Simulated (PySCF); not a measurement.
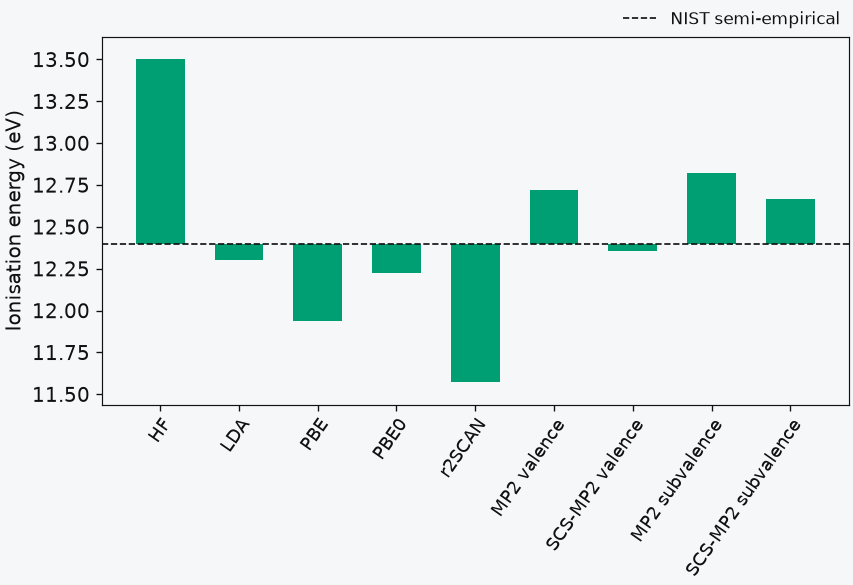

The ionisation energy of an atom or ion with 95 electrons in the configuration [Rn] 5f⁷ 7s² by several methods. PySCF, cc-pVTZ-X2C, spin-free X2C-1e, unrestricted single determinants, no spin-orbit coupling. Methods marked “valence” freeze 78 core electrons; methods marked “subvalence” freeze 60 core electrons.

Q: Name the element and charge.

A: Cm⁺ (curium, Z = 96). The values run from 11.57 eV (r2SCAN) to 13.50 eV (HF). The NIST semi-empirical value is 12.40 ± 0.4 eV; nearest to it come SCS-MP2 valence (−0.04) and LDA (−0.10), furthest HF (+1.10 eV). These values lack spin-orbit coupling; with the first-order correction of −0.59 eV added, MP2 subvalence comes nearest (−0.17).
